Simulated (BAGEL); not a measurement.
# C2H5BClF (SMILES BC(F)CCl): HF/6-31G(d) (density fitting with cc-pvqz-jkfit, spherical functions)

Aim: the energy change on altering one bond length of C2H5BClF at HF/6-31G* (density fitting with cc-pvqz-jkfit, spherical functions), from 2 runs. 

The results are computed with BAGEL 1.2.2.

5 further runs of the same task are left out: 3 that didn't finish, 2 set aside as unsound or not needed.

### 1 Starting point

C2H5BClF: 10 atoms, total charge 0, spin state singlet. As SMILES, `BC(F)CCl`. Geometry: relaxed at PBE0-D4/def2-TZVP. This is one conformer, not always the lowest.

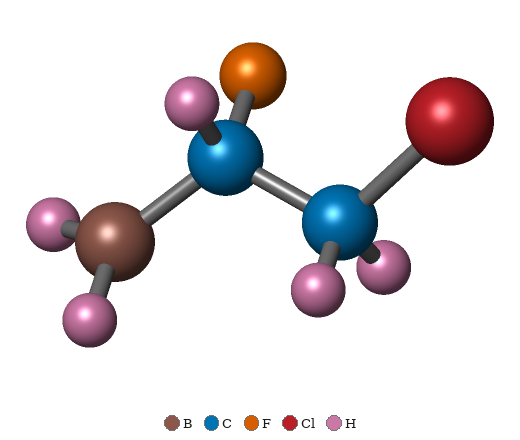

The structure, seen from a chosen angle (boron brown, carbon blue, fluorine orange, chlorine red, hydrogen pink).

### 2 A single-point energy at HF/6-31G(d) (density fitting with cc-pvqz-jkfit, spherical functions)

Input file hf.json:

```json
{ "bagel" : [

{
  "title" : "molecule",
  "basis" : "6-31gs.json",
  "df_basis" : "cc-pvqz-jkfit",
  "angstrom" : true,
  "geometry" : [
    { "atom" : "B", "xyz" : [      -1.309200,      -0.711700,      -0.281200 ] },
    { "atom" : "C", "xyz" : [       0.178900,      -0.496800,       0.126500 ] },
    { "atom" : "F", "xyz" : [       0.520300,      -1.080300,       1.336000 ] },
    { "atom" : "C", "xyz" : [       0.655300,       0.934900,       0.100000 ] },
    { "atom" : "Cl", "xyz" : [       2.428700,       1.067800,       0.206300 ] },
    { "atom" : "H", "xyz" : [      -2.010300,      -1.450800,       0.336900 ] },
    { "atom" : "H", "xyz" : [      -1.707400,      -0.172300,      -1.270600 ] },
    { "atom" : "H", "xyz" : [       0.728500,      -1.046200,      -0.665100 ] },
    { "atom" : "H", "xyz" : [       0.248500,       1.491800,       0.943700 ] },
    { "atom" : "H", "xyz" : [       0.349800,       1.412800,      -0.829700 ] }
  ]
},

{
  "title" : "hf"
},

{
  "title" : "print",
  "file" : "orbitals.molden",
  "orbitals" : true
}

]}
```

The basis set 6-31G* is read from a file made from the Basis Set Exchange's data (not shown).

Launch:

```
$ BAGEL_NUM_THREADS=1 BAGEL hf.json > hf.out
```

What it wrote:

```text
* using 1 threads per process

  ===============================================================
  ===============================================================

  *** Geometry ***

  { "atom" : "B", "xyz" : [     -2.474029,     -1.344918,     -0.531391 ] },
  { "atom" : "C", "xyz" : [      0.338072,     -0.938816,      0.239050 ] },
  { "atom" : "F", "xyz" : [      0.983225,     -2.041471,      2.524674 ] },
  { "atom" : "C", "xyz" : [      1.238338,      1.766705,      0.188973 ] },
  { "atom" : "Cl", "xyz" : [      4.589578,      2.017850,      0.389850 ] },
  { "atom" : "H", "xyz" : [     -3.798916,     -2.741615,      0.636649 ] },
  { "atom" : "H", "xyz" : [     -3.226518,     -0.325600,     -2.401086 ] },
  { "atom" : "H", "xyz" : [      1.376665,     -1.977031,     -1.256857 ] },
  { "atom" : "H", "xyz" : [      0.469597,      2.819093,      1.783335 ] },
  { "atom" : "H", "xyz" : [      0.661026,      2.669805,     -1.567906 ] },

  Number of auxiliary basis functions:      827

  Since a DF basis is specified, we compute 2- and 3-index integrals:
    o Being stored without compression. Storage requirement is 0.047 GB

  Number of basis functions:       84
  Number of electrons      :       48

    * METHOD: MOLECULE                             0.58

  *** RHF ***

  === Nuclear Repulsion ===
   208.8146849902

      * DIIS with orbital gradients will be used.

  === RHF iteration (6-31gs.json) ===
      0       -662.07517899          0.01462818           0.11
      1       -662.18145762          0.00784453           0.10
      2       -662.21170233          0.00179698           0.10
      3       -662.21392541          0.00027802           0.10
      4       -662.21399125          0.00009331           0.10
      5       -662.21400025          0.00002856           0.10
      6       -662.21400133          0.00000868           0.10
      7       -662.21400142          0.00000353           0.10
      8       -662.21400144          0.00000141           0.10
      9       -662.21400144          0.00000059           0.10
     10       -662.21400144          0.00000021           0.10
     11       -662.21400144          0.00000006           0.10
     12       -662.21400144          0.00000002           0.13
     13       -662.21400144          0.00000001           0.11
    * SCF iteration converged.

    * Permanent dipole moment:
           (    0.976988,    -0.206907,     0.675737) a.u.

    * METHOD: HF                                   1.69

    * METHOD: PRINT                                0.01

  ===============================================================
```

Run time: 2.5 s. Hardware: 1 thread of Intel Xeon 6975P-C (Granite Rapids), shared host; peak memory 0.18 GiB.

### 3 The distorted shape

Input file calc.json:

```json
{ "bagel": [

{
  "title": "molecule",
  "basis": "6-31gs.json",
  "df_basis": "cc-pvqz-jkfit",
  "angstrom": true,
  "geometry": [
    { "atom": "B", "xyz": [   -1.391646,   -0.629284,   -0.162451 ] },
    { "atom": "C", "xyz": [    0.096454,   -0.414384,    0.245249 ] },
    { "atom": "F", "xyz": [    0.437854,   -0.997884,    1.454749 ] },
    { "atom": "C", "xyz": [    0.572854,    1.017316,    0.218749 ] },
    { "atom": "Cl", "xyz": [    2.346254,    1.150216,    0.325049 ] },
    { "atom": "H", "xyz": [   -2.092746,   -1.368384,    0.455649 ] },
    { "atom": "H", "xyz": [   -1.789846,   -0.089884,   -1.151851 ] },
    { "atom": "H", "xyz": [    0.728500,   -1.046200,   -0.665100 ] },
    { "atom": "H", "xyz": [    0.166054,    1.574216,    1.062449 ] },
    { "atom": "H", "xyz": [    0.267354,    1.495216,   -0.710951 ] }
  ]
},
{ "title": "hf" },
{ "title": "print", "file": "orbitals.molden", "orbitals": true }

]}
```

The basis set 6-31G* is read from a file made from the Basis Set Exchange's data (not shown).

Launch:

```
$ BAGEL_NUM_THREADS=1 BAGEL calc.json > calc.out
```

What it wrote:

```text
* using 1 threads per process

  ===============================================================
  ===============================================================

  *** Geometry ***

  { "atom" : "B", "xyz" : [     -2.629830,     -1.189174,     -0.306988 ] },
  { "atom" : "C", "xyz" : [      0.182272,     -0.783072,      0.463453 ] },
  { "atom" : "F", "xyz" : [      0.827424,     -1.885727,      2.749077 ] },
  { "atom" : "C", "xyz" : [      1.082537,      1.922449,      0.413376 ] },
  { "atom" : "Cl", "xyz" : [      4.433777,      2.173593,      0.614254 ] },
  { "atom" : "H", "xyz" : [     -3.954717,     -2.585871,      0.861052 ] },
  { "atom" : "H", "xyz" : [     -3.382319,     -0.169856,     -2.176683 ] },
  { "atom" : "H", "xyz" : [      1.376665,     -1.977031,     -1.256857 ] },
  { "atom" : "H", "xyz" : [      0.313797,      2.974837,      2.007738 ] },
  { "atom" : "H", "xyz" : [      0.505226,      2.825549,     -1.343503 ] },

  Number of auxiliary basis functions:      827

  Since a DF basis is specified, we compute 2- and 3-index integrals:
    o Being stored without compression. Storage requirement is 0.047 GB

  Number of basis functions:       84
  Number of electrons      :       48

    * METHOD: MOLECULE                             0.57

  *** RHF ***

  === Nuclear Repulsion ===
   208.0647321879

      * DIIS with orbital gradients will be used.

  === RHF iteration (6-31gs.json) ===
      0       -662.05706125          0.01473662           0.11
      1       -662.16484936          0.00808552           0.10
      2       -662.19689538          0.00180906           0.10
      3       -662.19923458          0.00029403           0.10
      4       -662.19931043          0.00010047           0.10
      5       -662.19932137          0.00003250           0.10
      6       -662.19932278          0.00001001           0.10
      7       -662.19932291          0.00000393           0.10
      8       -662.19932293          0.00000160           0.10
      9       -662.19932294          0.00000066           0.10
     10       -662.19932294          0.00000023           0.10
     11       -662.19932294          0.00000008           0.10
     12       -662.19932294          0.00000002           0.10
     13       -662.19932294          0.00000001           0.10
    * SCF iteration converged.

    * Permanent dipole moment:
           (    0.975697,    -0.241454,     0.630687) a.u.

    * METHOD: HF                                   1.62

    * METHOD: PRINT                                0.01

  ===============================================================
```

Run time: 2.5 s. Hardware: 1 thread of Intel Xeon 6975P-C (Granite Rapids), shared host; peak memory 0.18 GiB.

### 4 Outcome

At HF/6-31G* (density fitting with cc-pvqz-jkfit, spherical functions):

| quantity | value |
| --- | --- |
| first shape: total energy | -662.21400 Eh |
| first shape: dipole moment | 3.06 D |
| first shape: HOMO energy | -11.85 eV |
| first shape: LUMO energy | 2.02 eV |
| first shape: HOMO–LUMO gap | 13.88 eV |
| distorted shape: total energy | -662.19932 Eh |
| distorted shape: dipole moment | 3.02 D |
| distorted shape: HOMO energy | -11.87 eV |
| distorted shape: LUMO energy | 1.97 eV |
| distorted shape: HOMO–LUMO gap | 13.84 eV |
| energy change with the C2–H8 bond stretched from 1.109 to 1.276 Å | 0.399 eV |

With the C2–H8 bond stretched from 1.109 to 1.276 Å the energy rises by 0.40 eV (38.5 kJ/mol). The first shape isn't relaxed at this level, so the change isn't measured from a minimum.
